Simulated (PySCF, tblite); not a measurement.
# C₆H₁₃GeNO: infrared bands, NMR shifts and electronic excitations in gas and solvents, part 2 of 2

tblite 0.8.0 and PySCF 2.14.0. Atoms count from 0. Earlier steps stand in the parts before.

## (6) Ultraviolet spectrum: PBE0/def2-SVPD

The job: settings as JSON, then the geometry in Å.

```
{"job": {"kind": "uv", "xc": "PBE0", "basis": "def2-SVPD", "ip": true}, "charge": 0, "multiplicity": 1}
O     -2.698691    -1.680060     1.519366
C     -2.911481    -0.591606     1.028070
N     -2.160519    -0.044914     0.043778
Ge    -0.678874    -0.976969    -0.645659
C      0.589063    -1.286476     0.797886
C      1.215705     0.039123     1.234476
C      1.870285     0.839996     0.106368
C      0.908871     1.392968    -0.948373
C      0.211219     0.325821    -1.798875
H     -3.762579     0.052793     1.362482
H     -2.435865     0.870118    -0.294966
H     -1.188815    -2.234805    -1.367432
H      1.363438    -1.978140     0.423169
H      0.073031    -1.789508     1.628357
H      0.443173     0.667121     1.714057
H      1.968697    -0.153170     2.017783
H      2.633679     0.213333    -0.391779
H      2.420387     1.685576     0.550734
H      0.150648     2.016255    -0.439492
H      1.462630     2.082441    -1.608652
H      0.953724    -0.223122    -2.403452
H     -0.495437     0.778753    -2.512728
```

Method: TDDFT PBE0/def2-SVPD, vertical, gas phase, core orbitals frozen in the response.

What it wrote:

```text
coarse grid: 80936 points
cycle   1  E = -2442.1216355005  dE =  4.104e-01  |g| = 9.288e-01  |ddm| = 6.610e+00
cycle   2  E = -2441.5717093531  dE =  5.499e-01  |g| = 1.868e+00  |ddm| = 4.022e+00
cycle   3  E = -2442.2769081060  dE = -7.052e-01  |g| = 3.226e-01  |ddm| = 3.146e+00
cycle   4  E = -2442.2964464112  dE = -1.954e-02  |g| = 8.890e-02  |ddm| = 3.992e-01
cycle   5  E = -2442.2979182348  dE = -1.472e-03  |g| = 2.941e-02  |ddm| = 1.369e-01
cycle   6  E = -2442.2980841352  dE = -1.659e-04  |g| = 6.946e-03  |ddm| = 4.913e-02
cycle   7  E = -2442.2980936839  dE = -9.549e-06  |g| = 1.713e-03  |ddm| = 1.392e-02
final grid: 172328 points
cycle   8  E = -2442.2980874793  dE =  6.294e-07  |g| = 2.794e-03  |ddm| = 1.957e-02
cycle   9  E = -2442.2980834238  dE =  4.055e-06  |g| = 5.278e-03  |ddm| = 1.022e-02
cycle  10  E = -2442.2980891305  dE = -5.707e-06  |g| = 6.180e-04  |ddm| = 5.859e-03
cycle  11  E = -2442.2980892170  dE = -8.658e-08  |g| = 6.719e-05  |ddm| = 9.076e-04
cycle  12  E = -2442.2980892181  dE = -1.068e-09  |g| = 1.500e-05  |ddm| = 1.493e-04
cycle  13  E = -2442.2980892181  dE = -2.547e-11  |g| = 9.271e-06  |ddm| = 4.298e-05
converged SCF energy = -2442.2980892181

Static polarisability (au): isotropic 108.072, principal 98.783 104.680 120.754

Singlet excitations
state   eV       nm        f      main configurations
  1   5.6251    220.4   0.00055   H->L+1 0.41, H->L 0.26, H-1->L+1 0.12
  2   6.7138    184.7   0.02674   H->L+1 0.48, H-1->L+1 0.24, H->L 0.10
  3   6.7484    183.7   0.02202   H-1->L 0.70, H-1->L+1 0.10
  4   6.9660    178.0   0.01873   H->L 0.42, H-1->L+1 0.31, H-2->L 0.10
  5   7.1720    172.9   0.02374   H-2->L 0.34, H-2->L+1 0.24, H-1->L+2 0.17
  6   7.2958    169.9   0.01366   H-2->L 0.33, H->L+2 0.29, H-1->L+2 0.23
  7   7.3063    169.7   0.02185   H-2->L+1 0.42, H-1->L+2 0.29
  8   7.4584    166.2   0.05971   H->L+2 0.40, H-2->L+1 0.18, H-2->L 0.12
  9   7.5711    163.8   0.01647   H-1->L+5 0.18, H-2->L+2 0.16, H->L+4 0.13
 10   7.5971    163.2   0.00342   H->L+3 0.33, H->L+4 0.27, H-1->L+3 0.22

Triplet excitations (Tamm-Dancoff, eV): 5.1008 5.3276 6.5612 6.6712
Vertical ionisation energy (delta-SCF) = 9.1433 eV
```

It took 13 min on 1 thread of Arm Neoverse V1, shared host; peak memory 1.4 GiB.

The orbitals next to the gap, with their largest atomic shares:

```
orbital     eV                        atoms
 HOMO−3  -8.61   Ge3 14 %, C4 11 %, C5 10 %
 HOMO−2  -7.95   N2 18 %, C8 17 %, Ge3 13 %
 HOMO−1  -7.51    O0 28 %, N2 22 %, C4 10 %
   HOMO  -7.44    O0 53 %, C1 11 %, N2 10 %
   LUMO   0.33    C1 16 %, Ge3 12 %, O0 9 %
 LUMO+1   0.40    C1 24 %, O0 15 %, N2 13 %
 LUMO+2   0.78  Ge3 15 %, H20 10 %, H10 9 %
```

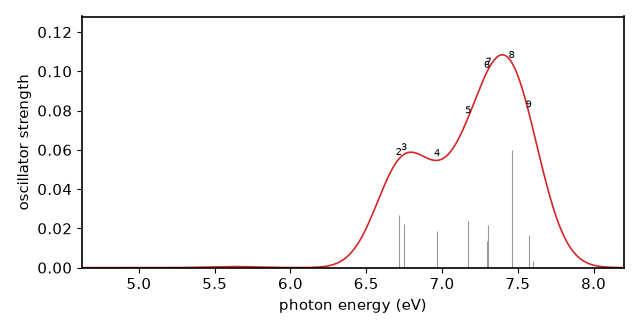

Absorption spectrum from the 10 singlet states computed; above the last one it falls off for lack of states. Lines are broadened to a width of 0.40 eV (Gaussian).

Further results of this job:

```
           property  computed
  dipole moment (D)      3.96
polarisability (Å³)     16.01
 HOMO–LUMO gap (eV)      7.78
      −ε(HOMO) (eV)      7.44
```

## (7) Nuclear shieldings: KT2/pcSseg-1

Settings changed since step 6:

```diff
@@ -1,2 +1,2 @@
-{"job": {"kind": "uv", "xc": "PBE0", "basis": "def2-SVPD", "ip": true}, "charge": 0, "multiplicity": 1}
+{"job": {"kind": "nmr", "xc": "KT2", "basis": "pcSseg-1", "pop": false}, "charge": 0, "multiplicity": 1}
 O     -2.698691    -1.680060     1.519366
```

Method: GIAO KT2/pcSseg-1 NMR shielding, non-relativistic, gas phase.

What it wrote:

```text
coarse grid: 80936 points
cycle   1  E = -2457.6275370082  dE =  3.223e-01  |g| = 1.218e+00  |ddm| = 4.280e+00
cycle   2  E = -2455.5624534376  dE =  2.065e+00  |g| = 2.995e+00  |ddm| = 4.987e+00
cycle   3  E = -2457.7378119394  dE = -2.175e+00  |g| = 8.519e-01  |ddm| = 4.732e+00
cycle   4  E = -2457.8941829696  dE = -1.564e-01  |g| = 2.384e-01  |ddm| = 8.195e-01
cycle   5  E = -2457.9032659626  dE = -9.083e-03  |g| = 1.260e-01  |ddm| = 2.632e-01
cycle   6  E = -2457.9061933980  dE = -2.927e-03  |g| = 3.642e-02  |ddm| = 1.188e-01
cycle   7  E = -2457.9064946851  dE = -3.013e-04  |g| = 9.413e-03  |ddm| = 4.134e-02
cycle   8  E = -2457.9065144825  dE = -1.980e-05  |g| = 3.140e-03  |ddm| = 1.196e-02
cycle   9  E = -2457.9065163328  dE = -1.850e-06  |g| = 5.707e-04  |ddm| = 3.021e-03
final grid: 172328 points
cycle  10  E = -2457.9064771028  dE = -9.686e-08  |g| = 8.529e-04  |ddm| = 3.698e-03
cycle  11  E = -2457.9064763793  dE =  7.236e-07  |g| = 2.015e-03  |ddm| = 2.541e-03
cycle  12  E = -2457.9064772330  dE = -8.538e-07  |g| = 4.334e-04  |ddm| = 1.853e-03
cycle  13  E = -2457.9064772710  dE = -3.797e-08  |g| = 6.780e-05  |ddm| = 3.512e-04
cycle  14  E = -2457.9064772722  dE = -1.223e-09  |g| = 1.074e-05  |ddm| = 8.597e-05
cycle  15  E = -2457.9064772722  dE = -3.092e-11  |g| = 3.457e-06  |ddm| = 1.062e-05
converged SCF energy = -2457.9064772722

GIAO shielding tensors (ppm)
atom      isotropic    diamagn.    paramagn.     s11        s22        s33       span
  0 O      -86.568     403.710    -490.277   -330.213   -186.929    257.439    587.652
  1 C       28.505     244.681    -216.176    -54.527     51.837     88.204    142.731
  2 N      139.709     331.324    -191.615     46.689    142.092    230.345    183.656
  3 Ge    1372.960    2761.770   -1388.810   1266.330   1398.918   1453.632    187.302
  4 C      165.080     253.678     -88.598    155.465    163.511    176.263     20.798
  5 C      154.748     248.878     -94.130    147.519    150.577    166.149     18.630
  6 C      149.718     249.271     -99.552    144.641    151.442    153.072      8.431
  7 C      153.280     248.480     -95.200    147.116    150.354    162.370     15.254
  8 C      167.391     252.941     -85.550    156.727    168.964    176.481     19.754
  9 H       22.851      24.720      -1.869     18.617     21.635     28.301      9.684
 10 H       27.610      35.071      -7.461     22.506     28.197     32.127      9.621
 11 H       25.917      29.334      -3.417     19.073     21.292     37.387     18.314
 12 H       30.377      31.604      -1.227     26.316     28.232     36.582     10.266
 13 H       29.022      31.536      -2.514     23.703     27.463     35.900     12.197
 14 H       29.470      32.972      -3.502     25.918     28.646     33.846      7.928
 15 H       29.157      29.547      -0.390     23.324     27.612     36.534     13.210
 16 H       29.967      31.007      -1.040     26.453     28.348     35.102      8.649
 17 H       29.468      29.518      -0.051     24.353     27.726     36.324     11.971
 18 H       29.662      32.831      -3.170     26.100     28.620     34.265      8.164
 19 H       29.062      29.106      -0.044     23.377     27.440     36.368     12.990
 20 H       30.271      31.120      -0.849     26.263     27.912     36.637     10.374
 21 H       30.024      30.815      -0.791     25.464     27.401     37.207     11.743
```

Wall time 87 s (1 thread of Arm Neoverse V1, shared host); peak memory 1.2 GiB.

Key values: δ C1 154.7, C6 33.5, C5 29.2, C4 17.0, H9 8.33, H11 5.26 ppm (means over like atoms).

## (8) Nuclear shieldings: PBE0/pcSseg-1 in acetonitrile

Settings changed since step 7:

```diff
@@ -1,2 +1,2 @@
-{"job": {"kind": "nmr", "xc": "KT2", "basis": "pcSseg-1", "pop": false}, "charge": 0, "multiplicity": 1}
+{"job": {"kind": "nmr", "xc": "PBE0", "basis": "pcSseg-1", "solvent": "acetonitrile", "pop": true}, "charge": 0, "multiplicity": 1}
 O     -2.698691    -1.680060     1.519366
```

Level: GIAO PBE0/pcSseg-1 NMR shielding, non-relativistic, IEF-PCM acetonitrile.

What it wrote:

```text
coarse grid: 80936 points
cycle   1  E = -2442.3575032463  dE =  3.931e-01  |g| = 1.199e+00  |ddm| = 4.236e+00
cycle   2  E = -2442.0354688802  dE =  3.220e-01  |g| = 1.734e+00  |ddm| = 1.894e+00
cycle   3  E = -2442.5237407329  dE = -4.883e-01  |g| = 3.656e-01  |ddm| = 1.405e+00
cycle   4  E = -2442.5461565610  dE = -2.242e-02  |g| = 9.268e-02  |ddm| = 2.604e-01
cycle   5  E = -2442.5474503606  dE = -1.294e-03  |g| = 2.602e-02  |ddm| = 6.793e-02
cycle   6  E = -2442.5475806399  dE = -1.303e-04  |g| = 6.895e-03  |ddm| = 1.985e-02
cycle   7  E = -2442.5475886560  dE = -8.016e-06  |g| = 1.245e-03  |ddm| = 5.458e-03
final grid: 172328 points
cycle   8  E = -2442.5475991052  dE =  4.939e-08  |g| = 1.672e-03  |ddm| = 4.125e-03
cycle   9  E = -2442.5475983154  dE =  7.898e-07  |g| = 2.646e-03  |ddm| = 3.124e-03
cycle  10  E = -2442.5475996643  dE = -1.349e-06  |g| = 3.472e-04  |ddm| = 1.908e-03
cycle  11  E = -2442.5475996891  dE = -2.474e-08  |g| = 4.437e-05  |ddm| = 2.562e-04
cycle  12  E = -2442.5475996895  dE = -4.188e-10  |g| = 1.062e-05  |ddm| = 3.974e-05
converged SCF energy = -2442.5475996895

GIAO shielding tensors (ppm)
atom      isotropic    diamagn.    paramagn.     s11        s22        s33       span
  0 O      -64.065     404.825    -468.890   -326.133   -170.667    304.604    630.736
  1 C       12.641     242.748    -230.107    -70.635     15.018     93.540    164.175
  2 N      131.251     331.876    -200.625     15.247    153.112    225.393    210.146
  3 Ge    1371.495    2756.474   -1384.979   1273.563   1401.062   1439.859    166.295
  4 C      170.087     252.442     -82.355    160.083    169.151    181.028     20.945
  5 C      158.978     247.239     -88.261    151.847    155.282    169.804     17.957
  6 C      153.817     247.211     -93.394    149.859    155.285    156.308      6.448
  7 C      157.848     246.793     -88.945    151.464    155.157    166.922     15.458
  8 C      171.532     251.249     -79.716    161.362    174.035    179.201     17.839
  9 H       22.814      24.330      -1.516     18.631     21.944     27.868      9.236
 10 H       26.369      34.004      -7.635     21.189     26.877     31.040      9.851
 11 H       26.320      29.227      -2.907     19.389     21.527     38.044     18.655
 12 H       30.445      31.336      -0.891     26.160     27.949     37.227     11.067
 13 H       29.640      31.821      -2.181     24.092     27.948     36.880     12.789
 14 H       29.770      32.393      -2.624     26.023     28.775     34.511      8.487
 15 H       29.369      29.753      -0.384     23.269     27.682     37.156     13.888
 16 H       30.077      30.611      -0.534     26.396     28.215     35.621      9.225
 17 H       29.654      29.603       0.051     24.182     27.763     37.017     12.834
 18 H       29.764      32.066      -2.302     26.051     28.499     34.742      8.691
 19 H       29.295      29.283       0.012     23.334     27.478     37.071     13.737
 20 H       30.400      30.768      -0.368     26.115     27.752     37.332     11.217
 21 H       30.131      30.465      -0.334     25.242     27.302     37.848     12.607
```

It took 67 s on 1 thread of Arm Neoverse V1, shared host; peak memory 1.5 GiB.

This run: δ C1 172.8, C6 31.7, C5 27.1, C4 14.7, H9 8.43, H11 4.92 ppm (means over like atoms).

## (9) Nuclear shieldings: PBE0/pcSseg-1 in chloroform

Settings changed since step 8:

```diff
@@ -1,2 +1,2 @@
-{"job": {"kind": "nmr", "xc": "PBE0", "basis": "pcSseg-1", "solvent": "acetonitrile", "pop": true}, "charge": 0, "multiplicity": 1}
+{"job": {"kind": "nmr", "xc": "PBE0", "basis": "pcSseg-1", "solvent": "chloroform", "pop": false}, "charge": 0, "multiplicity": 1}
 O     -2.698691    -1.680060     1.519366
```

Method: GIAO PBE0/pcSseg-1 NMR shielding, non-relativistic, IEF-PCM chloroform.

What it wrote:

```text
coarse grid: 80936 points
cycle   1  E = -2442.3501164662  dE =  4.003e-01  |g| = 1.204e+00  |ddm| = 4.236e+00
cycle   2  E = -2441.9867777292  dE =  3.633e-01  |g| = 1.790e+00  |ddm| = 1.994e+00
cycle   3  E = -2442.5161106879  dE = -5.293e-01  |g| = 3.954e-01  |ddm| = 1.513e+00
cycle   4  E = -2442.5426482669  dE = -2.654e-02  |g| = 9.566e-02  |ddm| = 2.833e-01
cycle   5  E = -2442.5440233802  dE = -1.375e-03  |g| = 2.867e-02  |ddm| = 7.175e-02
cycle   6  E = -2442.5441815575  dE = -1.582e-04  |g| = 7.469e-03  |ddm| = 2.206e-02
cycle   7  E = -2442.5441910197  dE = -9.462e-06  |g| = 1.396e-03  |ddm| = 6.017e-03
final grid: 172328 points
cycle   8  E = -2442.5442004607  dE =  1.899e-07  |g| = 1.994e-03  |ddm| = 4.467e-03
cycle   9  E = -2442.5441990991  dE =  1.362e-06  |g| = 3.352e-03  |ddm| = 3.847e-03
cycle  10  E = -2442.5442012483  dE = -2.149e-06  |g| = 4.163e-04  |ddm| = 2.396e-03
cycle  11  E = -2442.5442012849  dE = -3.657e-08  |g| = 4.946e-05  |ddm| = 3.184e-04
cycle  12  E = -2442.5442012854  dE = -5.257e-10  |g| = 1.154e-05  |ddm| = 4.439e-05
converged SCF energy = -2442.5442012854

GIAO shielding tensors (ppm)
atom      isotropic    diamagn.    paramagn.     s11        s22        s33       span
  0 O      -77.045     404.193    -481.238   -346.281   -185.579    300.724    647.005
  1 C       14.017     242.832    -228.815    -71.602     20.682     92.970    164.572
  2 N      133.726     331.946    -198.220     21.020    151.919    228.238    207.217
  3 Ge    1371.210    2756.391   -1385.180   1273.279   1399.932   1440.419    167.140
  4 C      169.907     252.336     -82.429    159.905    169.057    180.758     20.854
  5 C      158.799     247.182     -88.383    151.677    155.171    169.549     17.872
  6 C      153.593     247.173     -93.580    149.576    155.189    156.014      6.438
  7 C      157.642     246.735     -89.093    151.232    155.026    166.669     15.438
  8 C      171.424     251.289     -79.865    161.070    174.102    179.100     18.030
  9 H       22.851      24.385      -1.534     18.690     21.939     27.924      9.234
 10 H       26.739      34.305      -7.566     21.567     27.278     31.372      9.805
 11 H       26.274      29.147      -2.873     19.341     21.458     38.024     18.683
 12 H       30.512      31.362      -0.851     26.216     28.038     37.281     11.064
 13 H       29.513      31.639      -2.126     23.957     27.785     36.799     12.842
 14 H       29.775      32.374      -2.599     26.043     28.772     34.511      8.468
 15 H       29.365      29.734      -0.369     23.276     27.667     37.152     13.876
 16 H       30.108      30.622      -0.514     26.431     28.247     35.646      9.216
 17 H       29.656      29.605       0.050     24.194     27.770     37.003     12.808
 18 H       29.834      32.120      -2.285     26.121     28.580     34.801      8.680
 19 H       29.288      29.296      -0.008     23.339     27.480     37.046     13.707
 20 H       30.435      30.826      -0.391     26.172     27.789     37.343     11.171
 21 H       30.198      30.573      -0.375     25.338     27.382     37.875     12.537
```

Wall time 63 s (1 thread of Arm Neoverse V1, shared host); peak memory 1.5 GiB.

In short: δ C1 171.1, C6 31.6, C5 26.9, C4 14.5, H9 8.40, H11 4.97 ppm (means over like atoms).

## (10) Comparing the runs: NMR shifts

Shifts (ppm) of some atoms, chosen among heavy atoms and hydrogens apart, means over like atoms, with basis size and wall time:

```
                          run     C1    C4   H11   H10     O0     N2  Ge3  functions  time
                PBE0/pcSseg-1  167.1  14.1  5.07  3.68  443.9  126.3  -41        242  67 s
                 KT2/pcSseg-1  154.7  17.0  5.26  3.57  417.2  124.6  -50        242  87 s
PBE0/pcSseg-1 in acetonitrile  172.8  14.7  4.92  4.87  407.1  137.3  -42        242  67 s
  PBE0/pcSseg-1 in chloroform  171.1  14.5  4.97  4.51  418.0  134.1  -42        242  63 s
```

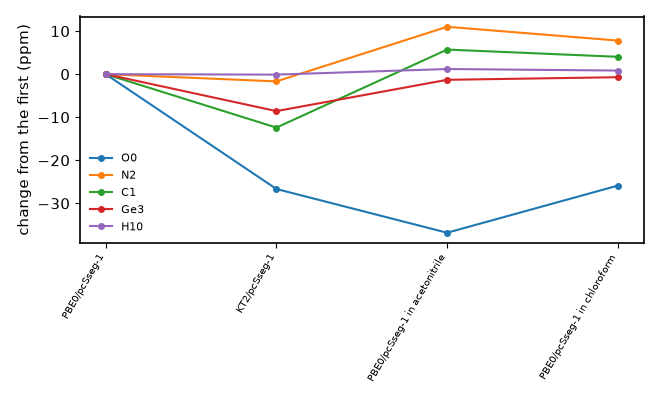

How five of the tabulated atoms move from run to run.

The continuum's effect on the ground state:

```
     solvent      ε  polarisation energy (Eh)  μ (D)
  chloroform   4.71                   -0.0096   4.74
acetonitrile  35.69                   -0.0144   5.15
```

## (11) Summary of results

What follows sums up all 2 parts.

| quantity | value |
| --- | --- |
| strongest single infrared mode (GFN2-xTB) | 1718 cm⁻¹, 451 km/mol |
| zero-point energy (GFN2-xTB) | 112.9 kcal/mol |
| point group | C1 |
| rotational constants (main isotopes) | 1.96, 0.90, 0.80 GHz |
| ¹³C shifts against TMS (PBE0/pcSseg-1, means over atoms taken as alike) | 167.1, 31.3, 26.6, 14.1 ppm |
| ¹H shifts against TMS (PBE0/pcSseg-1, means over atoms taken as alike) | 8.35, 5.07, 3.68, 1.93, 1.59, 1.45, 1.41, 1.10, 0.67 ppm |
| ¹⁷O shifts against H2O (PBE0/pcSseg-1) | 443.9 ppm |
| ¹⁵N shifts against NH3 (PBE0/pcSseg-1) | 126.3 ppm |
| ⁷³Ge shifts against GeMe4 (PBE0/pcSseg-1) | -41 ppm |
| lowest singlet (PBE0/def2-SVPD) | 5.63 eV (220 nm), f = 0.001 |
| brightest single state of those computed | state 8, 7.46 eV, f = 0.060 |
| lowest triplet | 5.10 eV |
| vertical ionisation energy (ΔSCF) | 9.14 eV |
| range of the shift of O0 (PBE0/pcSseg-1 runs) | 407.1 to 443.9 ppm |

The optimisation took 48 steps and gained 0.587 eV; among the close pairs (by a distance rule), C1–N2 changed most, from 1.424 to 1.334 Å (GFN2-xTB). No mode is imaginary among the 60: a minimum at this level. The strongest single mode, at 1718 cm⁻¹, moves mainly C1 and O0. Unscaled tight-binding wavenumbers are off by several per cent, some by more. Its intensities can rank the bands wrongly. The start of the PBE0/def2-SVP relaxation was shaken at random by about 0.01 Å, so part of the energy gained, and of the first lengths quoted, undoes that. The first singlet state (HOMO→LUMO+1 0.41, HOMO→LUMO 0.26) lies at 5.63 eV and is dark; of the 10 states computed, the strongest absorption comes from state 8 at 7.46 eV. The lowest triplet lies 0.52 eV below the lowest singlet (triplets in Tamm-Dancoff, singlets in full TDDFT). The brightest state lies above −ε(HOMO) (7.44 eV), where this functional's continuum begins, so it hangs on the basis. The orbital energy would give 7.44 eV for ionisation, ΔSCF gives 9.14 eV. The continuum holds electrostatics alone: no hydrogen bonds to the solvent, and the gas-phase geometry is kept. Spin-orbit coupling is left out, which matters for shieldings and couplings at and beside the heavy atoms. These values are for one conformer; the search (at its own cheap level) found 2 more, at 0.25, 3.30 kcal/mol, and measured spectra average over such forms.
